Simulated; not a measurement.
## Band-structure calculation of Ti3SiO8 (part 1 of 2)

Ti3SiO8 (Cmmm, 12 atoms in the cell), computed with DFT, PBE0, plane waves, PAW, no spin polarisation.

The structure was built on a prototype by a generator; it need not be a known phase. The geometry comes from this level: r2SCAN. Figures and captions count atoms from 1; the log counts them from 0 in places.

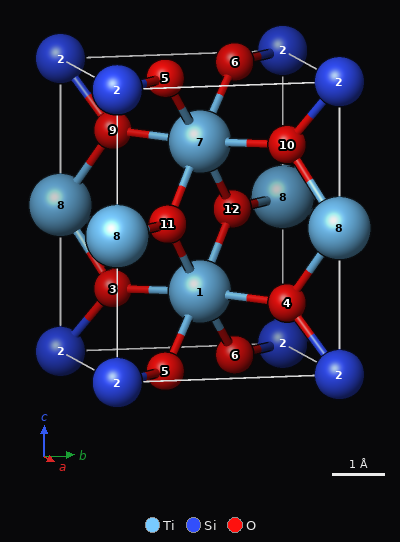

*The input geometry (ball-and-stick view of the cell of the calculation, seen slightly off an axis; atoms are numbered from 1 in the order of the input). An atom can appear more than once, as a periodic image.*

### Input file
```yaml
crystal:
  lattice:
    - [3.1702558186, -3.1787530709, 0.0]
    - [3.1702558186, 3.1787530709, 0.0]
    - [0.0, 0.0, 5.7867011848]
  atoms:
    - { symbol: Ti, position: [0.5, 0.5, 0.2440082351] }
    - { symbol: Si, position: [0.0, 0.0, 0.0] }
    - { symbol: O, position: [0.1878079301, 0.1878079301, 0.2295638804] }
    - { symbol: O, position: [0.8121920699, 0.8121920699, 0.2295638804] }
    - { symbol: O, position: [0.7095491734, 0.2904508266, 0.0] }
    - { symbol: O, position: [0.2904508266, 0.7095491734, 0.0] }
    - { symbol: Ti, position: [0.5, 0.5, 0.7559917649] }
    - { symbol: Ti, position: [0.0, 0.0, 0.5] }
    - { symbol: O, position: [0.1878079301, 0.1878079301, 0.7704361196] }
    - { symbol: O, position: [0.8121920699, 0.8121920699, 0.7704361196] }
    - { symbol: O, position: [0.6950827874, 0.3049172126, 0.5] }
    - { symbol: O, position: [0.3049172126, 0.6950827874, 0.5] }
kpoints:
  mp_grid: { grid: [4, 4, 4] }
  band_path:
    path:
      - [0.0, 0.0, 0.0]
      - [-0.5, 0.5, 0.0]
      - [0.0, 0.0, 0.5]
      - [0.4986652164, 0.4986652164, 0.5]
      - [-0.4986652164, 0.5013347836, 0.5]
      - [0.0, 0.5, 0.0]
    npoints: 1
hamiltonian:
  xc: pbe0
scf:
  occupations: { method: fixed }
  n_extra_bands: 7
output:
  forces: true
  stress: true
  eigenvalues: true
  write_density: true
  write_potential: true
  elf: true
  volumetric_format: npy
```

Machine: 1 × NVIDIA H100 80GB HBM3, 2 threads of AMD EPYC (Zen 3), 144 GiB of memory available, shared host.

### Output
```
Warning: output.stress: scf.convergence.dr2_threshold = 1e-7 eV (the SCF's general default) is looser than the 1.2e-9 eV advised for a printed stress (1e-10 eV for each atom of the cell: 12). What an SCF threshold leaves in a stress goes as its square root, and in the free energy as the threshold itself, and one threshold admits the most on a small cell: of the crystals measured, under no hybrid functional and no lock of the moments, on runs that ended without the residual-converged pass, on stresses that held no estimate of that error, the worst erred by over 100 MPa in a component at 1e-7 eV an atom and by under 5 at 1e-10. Set scf.convergence.dr2_threshold to 1.2e-9 eV or tighter. The threshold is an SCF's pass mark: one that does not reach it within its budget of iterations ends unconverged, or closes short of it on a stop that the run arms, and scf.convergence.dr2_threshold's page says what that costs each kind of run
Warning: output.stress: scf.exx.energy_threshold = 1e-6 eV is looser than the 1.2e-7 eV advised for a stress under a hybrid functional (1e-8 eV for each atom of the cell: 12). Every SCF of the exchange loop can meet its threshold on dr2 while the loop round them stops early: no threshold on dr2 bounds what that leaves in the stress. Set scf.exx.energy_threshold to 1.2e-7 eV or tighter. The threshold is the loop's pass mark: a loop that does not reach it within its budget of cycles ends unconverged, and scf.exx.energy_threshold's page has the law
scf.n_extra_bands = 7 over 44 filled bands (N_el = 88.0): the run solves 51 bands
Engine: dft, x86_64-unknown-linux-gnu
Pseudopotentials: kind: paw
Pseudopotential: Ti, paw, valence charge 12, recommended cutoff 420 eV (normal), Ti.paw
Pseudopotential: Si, paw, valence charge 4, recommended cutoff 420 eV (normal), Si.paw
Pseudopotential: O, paw, valence charge 6, recommended cutoff 420 eV (normal), O.paw
Functional definition: PBE0
  parameter a = 0.25
  parameter kappa = 0.804
  parameter beta = 0.06672455060314922
  exchange = (1 - a)*pbe_x(kappa = kappa, mu = beta*pi^2/3) + a*exact_x
  correlation = pbe_c(beta = beta)
davidson cushion auto → on  (no smearing: the cushion is to keep the highest requested band from converging to the state above it; pin scf.eigensolver.cushion to override)
Crystal: 12 atoms, lattice volume = 116.631 Å³
Basis set: ecut = 420 eV, 2323 PW (Γ), exchange–correlation on 64×64×80 points (8 copies of the dense FFT grid, shifted against one another)
Bands: 51, of which v1, the nominal top of the filled ones, is band 44 counted from 1 (43 counted from 0)
Symmetry: 8 space group operations
Space group: Cmmm (ITA 65), of the structure as read, at distance tolerance 4.9e-5 Å
k-points: 21 of 64
Non-local potential: Ti, projectors of the file, l = 0: 3, l = 1: 2, l = 2: 3, l = 3: 1
Non-local potential: Si, projectors of the file, l = 0: 2, l = 1: 2, l = 2: 2
Non-local potential: O, projectors of the file, l = 0: 2, l = 1: 2, l = 2: 1
PAW form: soft (Blöchl's): semilocal exchange-correlation on the pseudo side does not see the compensation charge
PAW frozen core: Ti, regenerated for the run's functional, and the local potential with it (the file was generated under x = pbe(κ = 0.804, μ = 0.2195149727645171), c = pbe(β = 0.06672455060314922))
PAW frozen core: Si, regenerated for the run's functional, and the local potential with it (the file was generated under x = pbe(κ = 0.804, μ = 0.2195149727645171), c = pbe(β = 0.06672455060314922))
PAW frozen core: O, regenerated for the run's functional, and the local potential with it (the file was generated under x = pbe(κ = 0.804, μ = 0.2195149727645171), c = pbe(β = 0.06672455060314922))
PAW one-centre angular grid: Ti, 590 points (default); XC on 64 Gauss nodes
PAW one-centre angular grid: Si, 110 points (default); XC on 64 Gauss nodes
PAW one-centre angular grid: O, 110 points (default); XC on 64 Gauss nodes
Initial density: superposition of atomic densities (neutral atoms: chi_scale 0, normalization atom), corrected by the library's trained network
Initial wavefunctions: pseudopotential atomic-orbital guess
Functional: x = pbe(κ = 0.804, μ = 0.2195149727645171), c = pbe(β = 0.06672455060314922), warm-up for x = 0.75 pbe(κ = 0.804, μ = 0.2195149727645171) + 0.25 exact, c = pbe(β = 0.06672455060314922)
SCF iter   1: F=—  HF=-12688.942988 eV  |F-HF|=—  |Δ(HF+E_count)|=         —  Δρ=5.62e-3  dr2=4.10e-2  ethr=1.77e-3  ⟨swp⟩=5.5  Hψ=4656  notcnv=0
preconditioner: auto → none  [insulator: Δε(μ)=1.641 eV  Ē_g=9.537 eV  n_scr=36 (ndim 8)  ℏωp=27.5 eV  f_vac=0.001]
SCF iter   2: F=—  HF=-12688.957815 eV  |F-HF|=—  |Δ(HF+E_count)|=   1.48e-2  Δρ=7.35e-3  dr2=1.01e-1  ethr=4.66e-5  ⟨swp⟩=4.4  Hψ=3334  notcnv=0
SCF iter   3: F=—  HF=-12688.942436 eV  |F-HF|=—  |Δ(HF+E_count)|=   1.54e-2  Δρ=2.02e-3  dr2=4.70e-3  ethr=4.66e-5  ⟨swp⟩=4.0  Hψ=2712  notcnv=0
SCF iter   4: F=—  HF=-12688.942489 eV  |F-HF|=—  |Δ(HF+E_count)|=   5.29e-5  Δρ=1.05e-3  dr2=1.20e-3  ethr=5.35e-6  ⟨swp⟩=3.0  Hψ=2588  notcnv=0
iter 5 solved again at ethr=7.28e-8 eV; its pass at ethr=1.36e-6 eV (dr2=6.40e-5 eV) is discarded
SCF iter   5: F=-12688.942318 eV  HF=-12688.942336 eV  |F-HF|=1.71e-5  |Δ(HF+E_count)|=   1.54e-4  Δρ=3.08e-4  dr2=6.67e-5  ethr=7.28e-8  ⟨swp⟩=3.2  Hψ=5147  notcnv=0
SCF 1 stopped early in 5 iterations: F = -12688.942318 eV  dr2 = 6.67e-5
  greatest PAW one-centre occupation: 0.999 electrons in one spin orbital (limit 2), on the Ti atom at site 6 (counted from 0), in its partial waves of l = 0
Initial density: handed on by an earlier stage of this run
Initial wavefunctions: those handed on with the density
Functional: x = 0.75 pbe(κ = 0.804, μ = 0.2195149727645171) + 0.25 exact, c = pbe(β = 0.06672455060314922)
Exchange kernel: α = 0.2500, full range, Wigner–Seitz truncation, v(0) = 12997.7921 eV·Å³, q-mesh 4×4×4, nearest image of the exchange supercell L = 17.96 Å, pair-density grid 24×24×30, without the augmentation charges, whose exchange is taken in its separable form by FFT convolution over the k-point mesh (sized by the pseudopotential files, 32×32×40 at the most), smooth part of the exact exchange by density-matrix convolution in up to 4.38 GiB of GPU memory as planned if the GPU has room (build and FFT work areas not counted)
Frozen-core exchange: fock
SCF iter   1: F=—  HF=-12689.018084 eV  |F-HF|=—  |Δ(HF+E_count)|=         —  Δρ=3.00e-2  dr2=1.58e0  ethr=7.58e-7  ⟨swp⟩=7.9  Hψ=6595  notcnv=0
preconditioner: auto → none  [insulator: Δε(μ)=4.742 eV  Ē_g=13.318 eV  n_scr=36 (ndim 8)  ℏωp=27.5 eV  f_vac=0.002]
SCF iter   2: F=—  HF=-12688.788145 eV  |F-HF|=—  |Δ(HF+E_count)|=   2.30e-1  Δρ=2.68e-2  dr2=1.01e0  ethr=7.58e-7  ⟨swp⟩=7.1  Hψ=6015  notcnv=0
SCF iter   3: F=—  HF=-12688.576609 eV  |F-HF|=—  |Δ(HF+E_count)|=   2.12e-1  Δρ=4.55e-3  dr2=3.65e-2  ethr=7.58e-7  ⟨swp⟩=6.9  Hψ=5436  notcnv=0
SCF iter   4: F=—  HF=-12688.691747 eV  |F-HF|=—  |Δ(HF+E_count)|=   1.15e-1  Δρ=5.31e-3  dr2=4.33e-2  ethr=7.58e-7  ⟨swp⟩=4.6  Hψ=4458  notcnv=0
SCF iter   5: F=—  HF=-12688.679666 eV  |F-HF|=—  |Δ(HF+E_count)|=   1.21e-2  Δρ=1.01e-3  dr2=8.96e-4  ethr=7.58e-7  ⟨swp⟩=5.0  Hψ=4298  notcnv=0
SCF iter   6: F=—  HF=-12688.683225 eV  |F-HF|=—  |Δ(HF+E_count)|=   3.56e-3  Δρ=8.91e-4  dr2=7.40e-4  ethr=6.61e-7  ⟨swp⟩=4.0  Hψ=3454  notcnv=0
SCF iter   7: F=-12688.682997 eV  HF=-12688.683018 eV  |F-HF|=2.10e-5  |Δ(HF+E_count)|=   2.07e-4  Δρ=2.27e-4  dr2=4.57e-5  ethr=6.61e-7  ⟨swp⟩=3.0  Hψ=2493  notcnv=0
SCF 2 stopped early in 7 iterations: F = -12688.682997 eV  dr2 = 4.57e-5
  Residual-converged pass: ⟨swp⟩=4.8  Hψ=3860  notcnv=0  max |occ|·‖R‖ = 6.7e-6 eV (tolerance 6.7e-6 eV)  dr2=4.31e-5  dr2_onsite=4.22e-6  max |Δocc| = 0.0e0
  greatest PAW one-centre occupation: 1.000 electrons in one spin orbital (limit 2), on the Ti atom at site 6 (counted from 0), in its partial waves of l = 0
hybrid outer 1: dexx = +1.374e-1 eV, tail = 4.65e-4 eV
Exchange kernel: α = 0.2500, full range, Wigner–Seitz truncation, v(0) = 12997.7921 eV·Å³, q-mesh 4×4×4, nearest image of the exchange supercell L = 17.96 Å, pair-density grid 24×24×30, without the augmentation charges, whose exchange is taken in its separable form by FFT convolution over the k-point mesh (sized by the pseudopotential files, 32×32×40 at the most), smooth part of the exact exchange by density-matrix convolution in up to 4.38 GiB of GPU memory as planned if the GPU has room (build and FFT work areas not counted)
Frozen-core exchange: fock
SCF iter   1: F=—  HF=-12688.682359 eV  |F-HF|=—  |Δ(HF+E_count)|=         —  Δρ=4.03e-4  dr2=1.96e-4  ethr=2.64e-6  ⟨swp⟩=3.0  Hψ=2472  notcnv=0
preconditioner: auto → none  [insulator: Δε(μ)=3.925 eV  Ē_g=12.509 eV  n_scr=36 (ndim 8)  ℏωp=27.5 eV  f_vac=0.002]
SCF iter   2: F=—  HF=-12688.682310 eV  |F-HF|=—  |Δ(HF+E_count)|=   4.89e-5  Δρ=1.05e-4  dr2=1.27e-5  ethr=2.14e-7  ⟨swp⟩=3.6  Hψ=2836  notcnv=0
SCF iter   3: F=—  HF=-12688.682348 eV  |F-HF|=—  |Δ(HF+E_count)|=   3.82e-5  Δρ=8.45e-5  dr2=3.98e-6  ethr=8.10e-9  ⟨swp⟩=4.9  Hψ=3206  notcnv=0  defer=1
SCF iter   4: F=—  HF=-12688.682347 eV  |F-HF|=—  |Δ(HF+E_count)|=   1.07e-6  Δρ=2.20e-5  dr2=1.03e-6  ethr=4.00e-9  ⟨swp⟩=3.7  Hψ=2544  notcnv=0
SCF iter   5: F=—  HF=-12688.682352 eV  |F-HF|=—  |Δ(HF+E_count)|=   5.09e-6  Δρ=2.52e-5  dr2=6.82e-7  ethr=2.11e-10  ⟨swp⟩=5.2  Hψ=3554  notcnv=0
SCF iter   6: F=—  HF=-12688.682352 eV  |F-HF|=—  |Δ(HF+E_count)|=   1.77e-7  Δρ=4.05e-6  dr2=1.65e-7  ethr=2.11e-10  ⟨swp⟩=4.0  Hψ=3186  notcnv=0
SCF iter   7: F=—  HF=-12688.682352 eV  |F-HF|=—  |Δ(HF+E_count)|=   6.65e-7  Δρ=7.88e-6  dr2=4.10e-8  ethr=1.64e-11  ⟨swp⟩=6.2  Hψ=3744  notcnv=0  defer=1
SCF iter   8: F=—  HF=-12688.682352 eV  |F-HF|=—  |Δ(HF+E_count)|=   9.66e-8  Δρ=5.07e-6  dr2=2.06e-8  ethr=1.64e-11  ⟨swp⟩=6.0  Hψ=3149  notcnv=0  defer=20
SCF iter   9: F=-12688.682353 eV  HF=-12688.682353 eV  |F-HF|=5.15e-10  |Δ(HF+E_count)|=   1.12e-8  Δρ=7.67e-7  dr2=8.23e-10  ethr=1.64e-11  ⟨swp⟩=5.7  Hψ=3261  notcnv=0  defer=9
SCF 3 converged in 9 iterations: F = -12688.682353 eV  dr2 = 8.23e-10
  Residual-converged pass: ⟨swp⟩=3.0  Hψ=2351  notcnv=0  max |occ|·‖R‖ = 1.0e-6 eV (tolerance 1.1e-6 eV)  dr2=8.25e-10  dr2_onsite=4.65e-11  max |Δocc| = 0.0e0
hybrid outer 2: dexx = +7.241e-5 eV, tail = 2.60e-7 eV, Δε = 1.01e-2 eV (about 2.75e-4 eV left of the loop's levels), ΔF = 2.29e-2 eV/Å (tail 2.37e-3)
Exchange kernel: α = 0.2500, full range, Wigner–Seitz truncation, v(0) = 12997.7921 eV·Å³, q-mesh 4×4×4, nearest image of the exchange supercell L = 17.96 Å, pair-density grid 24×24×30, without the augmentation charges, whose exchange is taken in its separable form by FFT convolution over the k-point mesh (sized by the pseudopotential files, 32×32×40 at the most), smooth part of the exact exchange by density-matrix convolution in up to 4.38 GiB of GPU memory as planned if the GPU has room (build and FFT work areas not counted)
Frozen-core exchange: fock
SCF iter   1: F=—  HF=-12688.682357 eV  |F-HF|=—  |Δ(HF+E_count)|=         —  Δρ=4.93e-6  dr2=3.08e-8  ethr=1.48e-9  ⟨swp⟩=5.2  Hψ=2735  notcnv=0
preconditioner: auto → none  [insulator: Δε(μ)=3.918 eV  Ē_g=12.502 eV  n_scr=36 (ndim 8)  ℏωp=27.5 eV  f_vac=0.002]
SCF iter   2: F=-12688.682357 eV  HF=-12688.682357 eV  |F-HF|=2.64e-9  |Δ(HF+E_count)|=   2.45e-8  Δρ=2.99e-6  dr2=3.81e-9  ethr=3.18e-11  ⟨swp⟩=5.6  Hψ=3478  notcnv=0  defer=1
SCF 4 converged in 2 iterations: F = -12688.682357 eV  dr2 = 3.81e-9
  Residual-converged pass: ⟨swp⟩=2.9  Hψ=2356  notcnv=0  max |occ|·‖R‖ = 1.5e-6 eV (tolerance 1.5e-6 eV)  dr2=3.83e-9  dr2_onsite=8.37e-10  max |Δocc| = 0.0e0
```

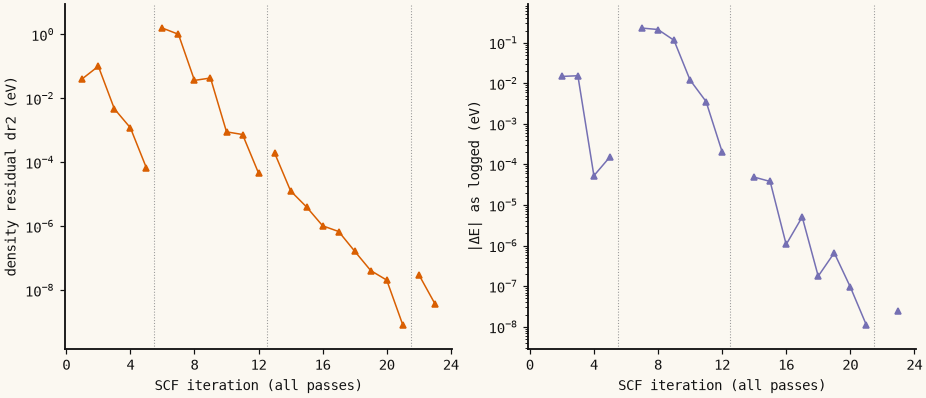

*Convergence of the self-consistent field: density residual dr2 and size of the energy change against the SCF iteration. The run starts with a semilocal functional; after that each stretch between dotted lines is one SCF of the hybrid functional between two exact rebuilds of the exchange operator by the outer loop. Early passes are stopped at a loose threshold.*

The passes take 5, 7, 9 and 2 iterations.

```
hybrid outer 3: dexx = +4.681e-8 eV, tail = 9.52e-9 eV, Δε = 2.46e-4 eV (about 4.82e-5 eV left of the loop's levels), ΔF = 4.38e-4 eV/Å (tail 3.56e-4)
the search or the solves at the SCF's close seem to have found levels that the self-consistency loop had missed (the run counts 1). By its estimate they hold under 1e-12 electrons; where the run keeps them, the occupations were computed again with them
NSCF: frozen V_eff on 6 k-points
hybrid SCF converged: 3 outer / 18 inner (+5 warm-up), last move |dexx| = 4.68e-8 eV, tail = 9.52e-9 eV
Stability not checked: this state was not tested for a lower state beside it, because the functional holds exact exchange (a hybrid, or Hartree-Fock), whose exchange loop this test does not read (fock_operator; see scf.lower_state_search)
Free energy (F): -12688.682357 eV
Frozen-core exchange: fock
Harris-Foulkes:  -12688.682357 eV  (|F-HF|=2.64e-9)
Internal energy: -12688.682357 eV  (E = F + TS)
E sigma→0 (E₀):  -12688.682357 eV
Fermi energy:    8.149933 eV
--- Per-component energies (eV) ---
  E_band       = -784.147231
  E_kinetic    = 2282.952948
  E_local      = -5235.293230  (includes V_loc(G=0)·N_el)
  E_nonlocal   = 393.247913
  E_hartree    = 1978.416883
  E_xc         = -731.476796
  E_vxc        = -909.911443  (∫ρ·V_xc dr)
  E_exx        = -318.427578  (= α·E_x^exact, valence–valence)
  E_paw        = -4806.626958  (= ΣΔE_a)
  E_vpaw       = -635.143621  (= ΣTr[D̂ρ^β])
  E_aug_tail   = 0.020418  (compensation charges beyond the density's cutoff)
  E_ewald      = -6250.734274
  E_core_change = -0.761682  (= ΣΔE_core)
  E_smearing   = -0.000000  (= −TS)
  E_closure    = -0.000001  (closes the sum)
  Σ components = -12688.682357   (vs F -12688.682357, Δ=-1.82e-12)
--- Forces (eV/Å), atoms counted from 1 ---
  atom   1  Ti     0.00000000    -0.00000000    -0.11764505
  atom   2  Si     0.00000000     0.00000000     0.00000000
  atom   3  O     -0.04058711     0.00000000     0.13694010
  atom   4  O      0.04058711     0.00000000     0.13694010
  atom   5  O      0.00000000     0.31751247     0.00000000
  atom   6  O      0.00000000    -0.31751247    -0.00000000
  atom   7  Ti     0.00000000     0.00000000     0.11764505
  atom   8  Ti     0.00000000    -0.00000000     0.00000000
  atom   9  O     -0.04058711    -0.00000000    -0.13694010
  atom  10  O      0.04058711    -0.00000000    -0.13694010
  atom  11  O      0.00000000     0.11889018     0.00000000
  atom  12  O      0.00000000    -0.11889018    -0.00000000
  max |Σ_I F_I| component: 2.78e-17 eV/Å
--- Stress (GPa, compression-positive) ---
       -2.280278      -0.000000       0.000000
       -0.000000      -2.949843      -0.000000
        0.000000      -0.000000      -3.209602
  P = ⅓ Tr σ = -2.8132 GPa (-28.132 kbar)
--- Band table (eV; the first three rows and the last of 21) ---
  k-point 0: bands = ["-53.4153", "-53.2707", "-53.2159", "-28.2856", "-28.0540", "-28.0371", "-28.0366", "-27.8534", "-27.7926", "-27.7596", "-27.7551", "-27.7042", "-13.1321", "-11.2462", "-11.1942", "-10.9646", "-10.5434", "-10.4015", "-10.3368", "-10.3267", "-0.3998", "1.7840", "2.0401", "2.4132", "2.6162", "2.6637", "2.8961", "3.3697", "3.5668", "3.8584", "4.0184", "4.3757", "4.8235", "5.0040", "5.2680", "5.4445", "5.4561", "5.5693", "5.9573", "6.6378", "7.1122", "7.5537", "7.6978", "8.1499", "12.0679", "12.5695", "12.9035", "13.0155", "13.3228", "13.3821", "13.8926"]
```

Cost: the PBE0 single point behind this (12 atoms in its input) took 54 s of wall time on one NVIDIA H100 GPU, with 2 threads of AMD EPYC 7R13 (Zen 3). The machine was shared with other jobs. The program was a development build.
